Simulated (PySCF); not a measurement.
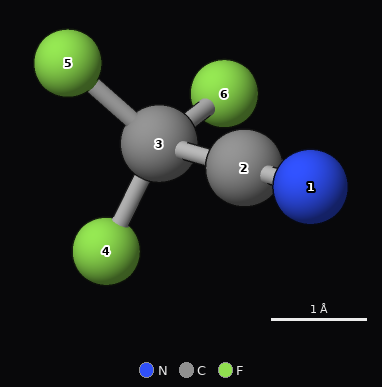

The input geometry (ball-and-stick view, seen at a tilt; atoms are numbered from 1 in the order of the input). Bond lengths as drawn: C–C 1.48 Å, C–F 1.33 Å and C–N 1.15 Å.

Run report: C₂F₃N, frequency calculation

C₂F₃N (Acetonitrile, trifluoro-), SMILES N#CC(F)(F)F, computed with PBE0/pcSseg-1 displacements along normal modes, gas phase (PySCF 2.14.0).

The input sets isotopic masses.

Input:
```
{"job": {"xc": "PBE0", "basis": "pcSseg-1", "grid": 2, "temperatures": [200, 350], "kind": "vib", "mass_numbers": [15, 13, 12, 19, 19, 19]}, "charge": 0, "multiplicity": 1}
N      2.174325     0.029861    -0.002097
C      1.025145     0.014851    -0.008239
C     -0.453598    -0.004721    -0.016888
F     -0.893366    -0.998319    -0.779801
F     -0.916460    -0.175073     1.215771
F     -0.923555     1.141362    -0.495042
```

The first line tells a small driver script what to run in PySCF; the rest is the geometry in Å.

Command:
```bash
OMP_NUM_THREADS=1 python <driver script> task.json out
```

Log:
```
mode    cm-1    km/mol   phi_rrr   E(+)/cm-1  E(-)/cm-1
  1    192.91     6.31       6.2      36.32      35.83
  2    193.48     6.25       0.1      36.14      36.18
  3    465.76     3.04     -31.5      82.79      85.04
  4    466.28     3.01      18.8      84.69      83.33
  5    518.26     5.66     -24.3      92.42      94.17
  6    628.37     0.82      -0.2     113.13     113.15
  7    628.53     0.82      -0.1     113.18     113.16
  8    824.98     5.06     -96.5     145.06     152.01
  9   1246.65   351.91    -241.0     216.14     233.46
 10   1247.65   351.92     -35.0     223.64     226.17
 11   1261.90   363.56     -87.1     223.98     230.24
 12   2329.48    27.71    -577.4     399.32     440.87
```

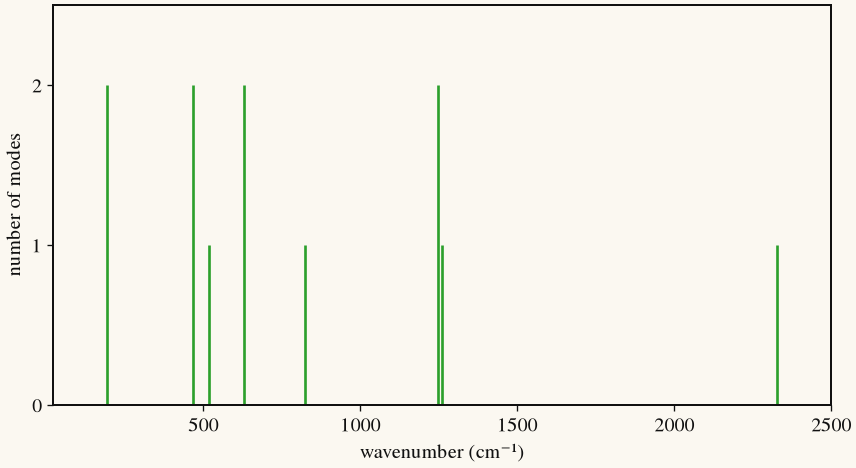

Harmonic vibrational wavenumbers from the force constants; neighbouring modes closer than 10 cm⁻¹ are counted in one stick. 12 modes from 193 to 2329 cm⁻¹, none imaginary.

Summary:

```csv
quantity,value
outcome,converged
"wavenumbers, lowest and highest",193 and 2329 cm⁻¹
hardware,"1 CPU thread, shared host"
wall time,1.7 min
peak memory,0.54 GiB
```

Hardware: one thread of AMD EPYC 9R14. The machine was shared with other jobs.
